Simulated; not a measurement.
# KAg3: one candidate structure

Aim: relax KAg3 from this start, Ni3Sn (D0_19) type (P6_3/mmc, No. 194), and see where it ends.

Computed with an electronic-structure code (DFT PBE, scalar-relativistic, plane waves, PAW, unless a step's input says otherwise).

**1. The starting structure**

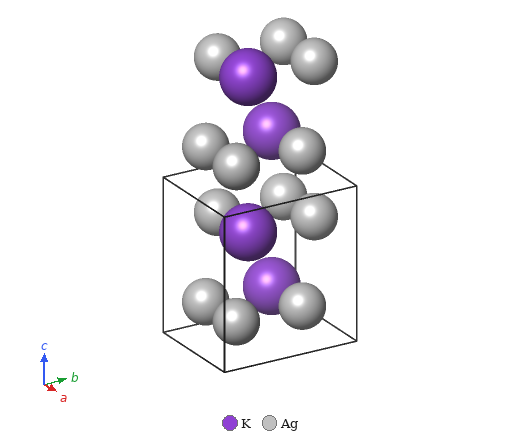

Start, viewed slightly off an axis; potassium purple, silver light grey. 1×1×2 cells are drawn.

As a file:

```cif
data_structure
_symmetry_space_group_name_H-M 'P6_3/mmc'
_symmetry_Int_Tables_number 194
_cell_length_a 6.5273
_cell_length_b 6.5273
_cell_length_c 5.2392
_cell_angle_alpha 90.000
_cell_angle_beta 90.000
_cell_angle_gamma 120.000
_cell_volume 193.32
loop_
_atom_site_label
_atom_site_type_symbol
_atom_site_symmetry_multiplicity
_atom_site_Wyckoff_symbol
_atom_site_fract_x
_atom_site_fract_y
_atom_site_fract_z
_atom_site_occupancy
K1 K 2 c 0.33333 0.66667 0.25000 1
Ag1 Ag 6 h 0.83300 0.66600 0.25000 1
```

This is candidate A: Ni3Sn (D0_19) type (P6_3/mmc, No. 194).

**2. Quick check of gap, pressure and forces (candidate A)**

input.yaml

```yaml
crystal:
  lattice:
    - [6.5273330795, 0.0, 0.0]
    - [-3.2636665397, 5.6528362658, 0.0]
    - [0.0, 0.0, 5.2391919136]
  atoms:
    - { symbol: K, position: [0.3333333333, 0.6666666667, 0.25] }
    - { symbol: K, position: [0.6666666667, 0.3333333333, 0.75] }
    - { symbol: Ag, position: [0.833, 0.666, 0.25] }
    - { symbol: Ag, position: [0.167, 0.833, 0.75] }
    - { symbol: Ag, position: [0.334, 0.167, 0.25] }
    - { symbol: Ag, position: [0.167, 0.334, 0.75] }
    - { symbol: Ag, position: [0.833, 0.167, 0.25] }
    - { symbol: Ag, position: [0.666, 0.833, 0.75] }
basis:
  ecutwfc: 420
kpoints:
  mp_grid: { grid: [3, 3, 4] }
hamiltonian:
  xc: pbe
scf:
  occupations: { method: gaussian, width: 0.1 }
  lower_state_search: "off"
output:
  forces: true
  stress: true
  eigenvalues: true
```

On the command line:

```bash
$ dft run input.yaml --threads 1 --pin off --max-ram 2560MiB --backend cpu --events-out ev --progress --plain --runs-dir out
```

Output, cut to the lines that bear on the results:

```text
Warning: RAYON_NUM_THREADS=1 ignored (pool sized by the plan → 1); use --threads N
[...]
Pseudopotentials: kind: paw
Pseudopotential: K, paw, valence charge 9, recommended cutoff 420 eV (normal), K.paw
Pseudopotential: Ag, paw, valence charge 19, recommended cutoff 420 eV (normal), Ag.paw
Functional definition: PBE
[...]
Crystal: 8 atoms, lattice volume = 193.315 Å³
Basis set: ecut = 420 eV, 3737 PW (Γ), exchange–correlation on 90×90×72 points (8 copies of the dense FFT grid, shifted against one another)
Bands: 80, of which v1, the nominal top of the filled ones, is band 66 counted from 1 (65 counted from 0)
Symmetry: 24 space group operations
Space group: P63/mmc (ITA 194), of the structure as read, at distance tolerance 5.8e-5 Å
[...]
Entropy (-TS):   -0.020945 eV (-2.618 meV/atom)
Fermi energy:    10.162533 eV
[...]
--- Forces (eV/Å), atoms counted from 1 ---
  atom   1  K      0.00000000     0.00000000     0.00000000
  atom   2  K     -0.00000000    -0.00000000    -0.00000000
  atom   3  Ag     0.00000000     0.49770220    -0.00000000
  atom   4  Ag    -0.43102275     0.24885110    -0.00000000
  atom   5  Ag    -0.43102275    -0.24885110    -0.00000000
  atom   6  Ag    -0.00000000    -0.49770220     0.00000000
  atom   7  Ag     0.43102275    -0.24885110     0.00000000
  atom   8  Ag     0.43102275     0.24885110     0.00000000
[...]
--- Stress (GPa, compression-positive) ---
       -1.952230       0.000000      -0.000000
        0.000000      -1.952230       0.000000
       -0.000000       0.000000       0.745530
  P = ⅓ Tr σ = -1.0530 GPa (-10.530 kbar)
--- Band table (eV; the first three rows and the last of 9) ---
[...]
```

Wall time 5.7 s (1 thread of Arm Neoverse V2, shared host); peak memory 0.45 GiB.

The probe gives pressure -1.1 GPa, largest force 0.50 eV/Å, gap on this mesh none (metal). With stress or forces this large, a rough relaxation on a coarse mesh goes ahead of the careful one.

(Continued in part 2 of 4.)
